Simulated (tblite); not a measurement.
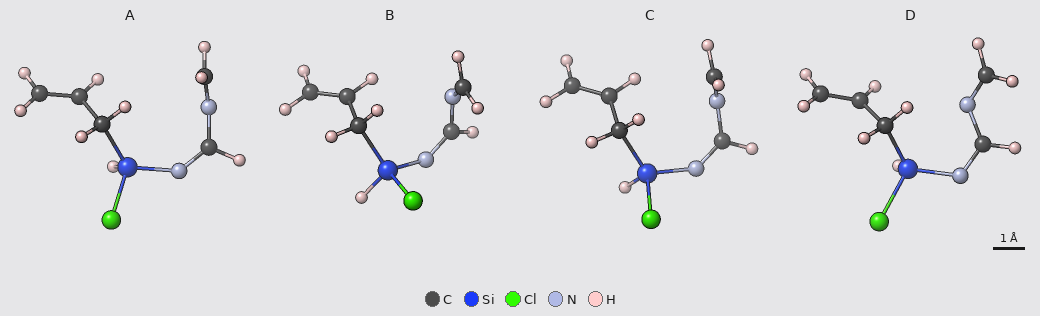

4 geometries from one relaxation of C5H9ClN2Si, in shuffled order. Style: ball-and-stick. Shown face on.

Theory: GFN2-xTB geometry optimisation, gas phase (tblite). 

Question: Order the frames from highest to lowest energy.

Answer: D, A, C, B. They are steps 0, 65, 168, 216, at +74.1 kJ/mol, +10.0 kJ/mol, +3.79 kJ/mol relative to the last. The largest move after the best rigid fit is that of the Cl atom, 2.33 Å. Largest moves by element: Cl 2.33 Å, H 2.26 Å, N 1.21 Å, C 1.18 Å, Si 0.44 Å. Some distances before and after: C–N 1.430 → 1.345 Å, N–Si 1.777 → 1.715 Å, Cl–Si 2.098 → 2.037 Å, C–Si 1.859 → 1.916 Å. Bond angles that change, for instance: C–N–C 115.6° → 134.0°, Si–N–C 117.1° → 134.5°, N–Si–H 112.5° → 103.7°. Among other motions, groups turn about N–Si by about 80°, C–Si by about 80°, C–N by about 80°. The energy falls by 74.1 kJ/mol in 216 geometry steps.

Run time: the GFN2-xTB geometry optimisation behind this (18 atoms in its input) took 5.5 s of wall time on one thread of Intel Xeon at 2.7 GHz, with a peak memory of 0.18 GiB. The host was shared with other jobs, which can slow a run.
